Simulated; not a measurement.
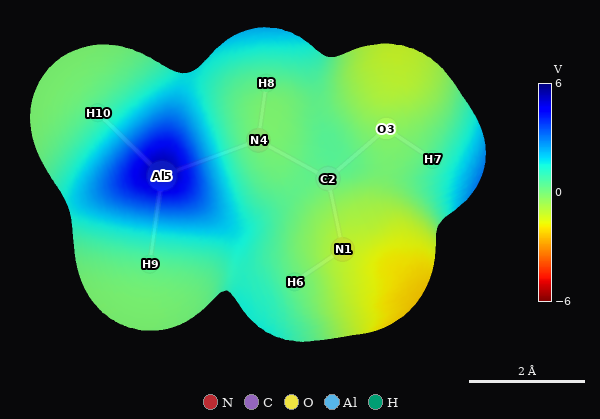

The picture shows: CH₅AlN₂O. The electrostatic potential painted on the density surface at 0.004 e/bohr³, seen across its widest extent; the colour scale runs from red (negative) to blue (positive).

These are results of an electronic-structure code, RKS B3LYP-D4/def2-SVP, not measurements.

Input file:

```
crystal:
  periodic: [false, false, false]
  atoms:
    - { symbol: "N", position_ang: [0.3441, -0.6339, 1.5349] }
    - { symbol: C, position_ang: [0.2481, -0.9838, 0.2866] }
    - { symbol: O, position_ang: [0.4965, -2.3094, -0.0286] }
    - { symbol: "N", position_ang: [-0.0013, -0.0707, -0.7855] }
    - { symbol: Al, position_ang: [-0.4958, 1.7855, -0.6615] }
    - { symbol: H, position_ang: [0.1003, 0.4048, 1.8243] }
    - { symbol: H, position_ang: [0.791, -2.9736, 0.7169] }
    - { symbol: H, position_ang: [-0.0552, -0.4423, -1.7615] }
    - { symbol: H, position_ang: [-0.5099, 2.5442, 0.8163] }
    - { symbol: H, position_ang: [-0.8348, 2.6281, -1.9391] }
basis:
  gaussian: { orbitals: def2-SVP }
hamiltonian:
  xc: b3lyp
  dispersion: d4
relax:
  f_tol: 0.02
  max_steps: 50
output:
  orbitals: {}
```

Run with:

```sh
dft run input.yaml --threads 2 --pin off --max-ram 3072MiB --backend cpu --events-out ev --progress --plain --runs-dir out
```

The fields are those of the run's last geometry, not of the input's.

Which sites attract a positive test charge, and which a negative one?

A positive charge is drawn to the negative regions and a negative charge to the positive ones. The most negative region (about −2.3 V) lies over N1, the most positive (about +5.2 V) over Al5. N1 is a likely acceptor of a hydrogen bond.

The B3LYP-D4/def2-SVP relaxation behind this (10 atoms in its input) took 13 s of wall time on 2 threads of Intel Xeon 6975P-C (Granite Rapids), with a peak memory of 0.22 GiB. The host was shared with other jobs. The program was a development build.
